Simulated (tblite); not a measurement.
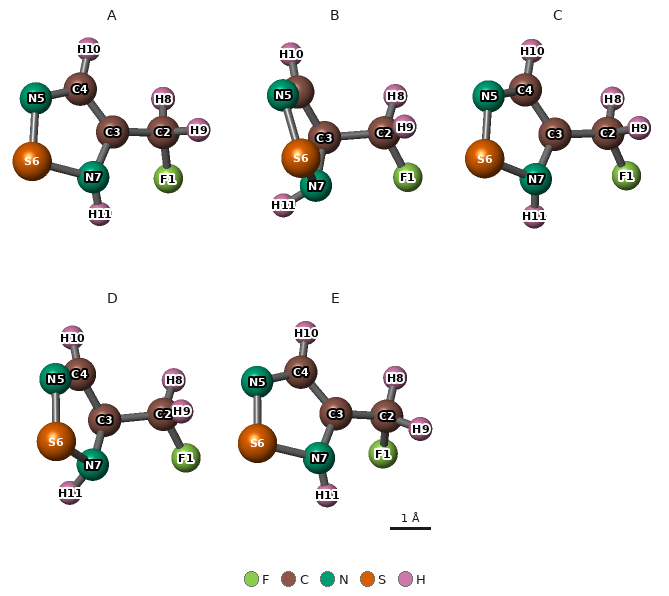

5 geometries from one relaxation of C$_{3}$H$_{4}$FN$_{2}$S (multiplicity 2), in shuffled order. A ball-and-stick model, seen at a tilt.

Theory: GFN2-xTB geometry optimisation, gas phase (tblite). 

Question: Order the frames from highest to lowest energy.

Answer: B, D, C, A, E. They are steps 0, 8, 13, 27, 64, at +1.721 eV, +0.917 eV, +0.345 eV, +0.029 eV relative to the last. The atom that moves furthest after the best rigid fit is H11 (1.24 Å). By element the largest moves are H 1.24 Å, S 1.17 Å, F 0.85 Å, N 0.76 Å, C 0.60 Å. Near-neighbour distances that change, for instance: N5–S6 1.736 → 1.630 Å, C4–N5 1.257 → 1.331 Å, C3–C4 1.433 → 1.371 Å, C4–H10 1.123 → 1.075 Å. Among the angles between lasting bonds that change: C2–C3–N7 106.6° → 119.9°, C2–C3–C4 116.7° → 129.6°, C3–N7–H11 108.7° → 120.4°. The energy falls by 1.721 eV in 64 geometry steps.

The GFN2-xTB geometry optimisation behind this (11 atoms in its input) needed 0.28 s on one thread of Arm Neoverse V2, with a peak memory of 0.18 GiB. The host was shared, so the time is rough.
